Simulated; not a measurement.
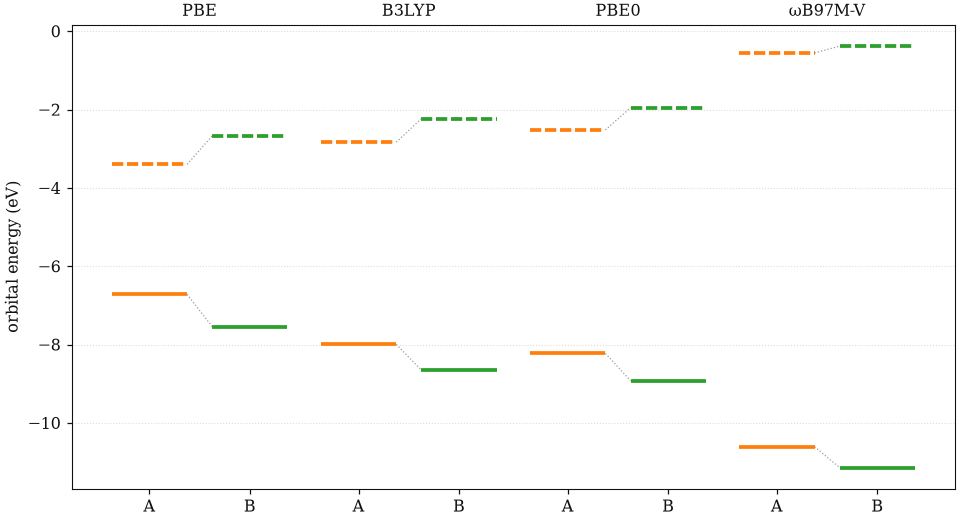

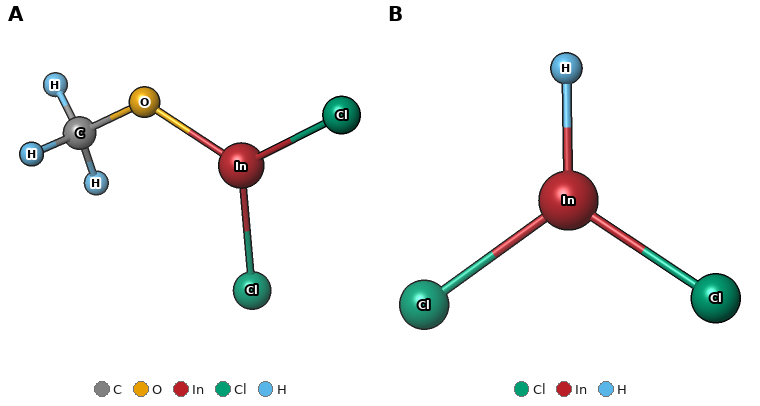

One change: A, CH₃Cl₂InO (SMILES C[O][In]([Cl])[Cl]), becomes B, InHCl₂ (SMILES [Cl][InH][Cl]). CH₃O (bound through O) on In is replaced by H. HOMO (solid) and LUMO (dashed) computed in def2-TZVPP at PBE0-D4/def2-TZVP geometries, both minima by their frequencies, gas phase.

Question: What does the change do to HOMO and LUMO?

Answer: PBE: the HOMO falls by 0.82 eV, the LUMO rises by 0.73 eV, and the separation goes from 3.32 to 4.87 eV. B3LYP: the HOMO falls by 0.66 eV, the LUMO rises by 0.60 eV, and the separation goes from 5.16 to 6.42 eV. PBE0: the HOMO falls by 0.70 eV, the LUMO rises by 0.57 eV, and the separation goes from 5.71 to 6.97 eV. ωB97M-V: the HOMO falls by 0.53 eV, the LUMO rises by 0.17 eV, and the separation goes from 10.05 to 10.76 eV.

Question: Do the functionals agree on the effect?

Answer: They agree on the direction for both levels; the HOMO shift lies between −0.82 and −0.53 eV and the LUMO shift between 0.17 and 0.73 eV, while the separations themselves differ by up to 6.7 eV between functionals.

Note: core potentials past krypton; spin-orbit coupling is left out, and with In it can shift these values; one conformer of each flexible molecule.
